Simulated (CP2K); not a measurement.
# The N K edge of N-methylpyrrole in the gas phase

N-methylpyrrole (C₅H₇N) as a free molecule: its N 1s excitations, computed by linear-response time-dependent DFT in CP2K (PBE with 45 % exact exchange, aug-cc-pVDZ basis) at a relaxed geometry; the core level is corrected by the GW2X method. Each line is drawn as a Gaussian of 0.4 eV full width. The dashed line marks the ionisation threshold.

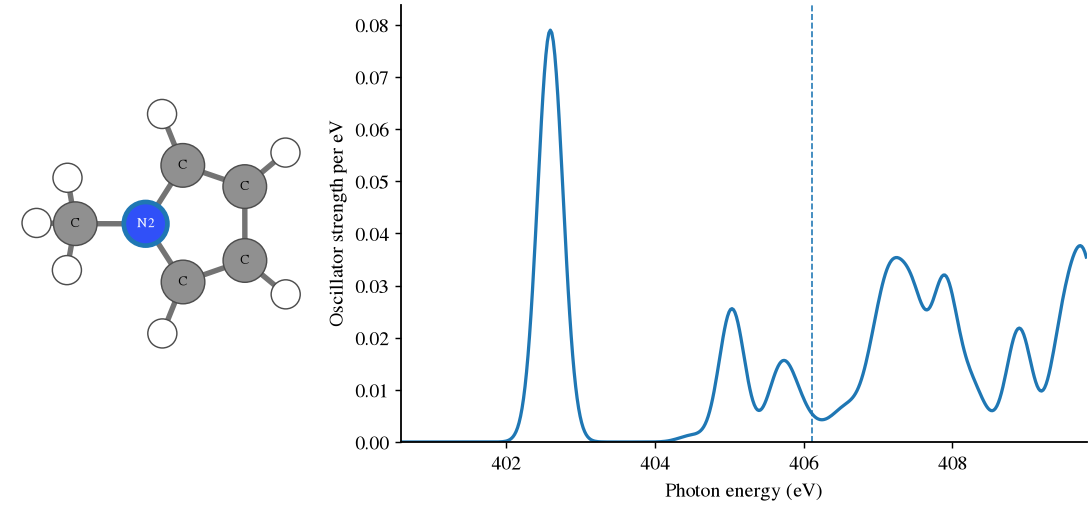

The first maximum lies at 402.6 eV, 3.5 eV below the threshold at 406.1 eV. N 1s lines computed in this way usually lie within about 1 eV of measured ones; vibrations are left out. Past the threshold the finite basis replaces the continuum by separate lines, which shouldn't be read one by one.

Cost of the run (CP2K, core-level spectrum, PBEh(45%), all-electron, C5H7N, 13 atoms, basis aug-cc-pVDZ): 25 s of wall time on 2 threads of Arm Neoverse V2, shared host.
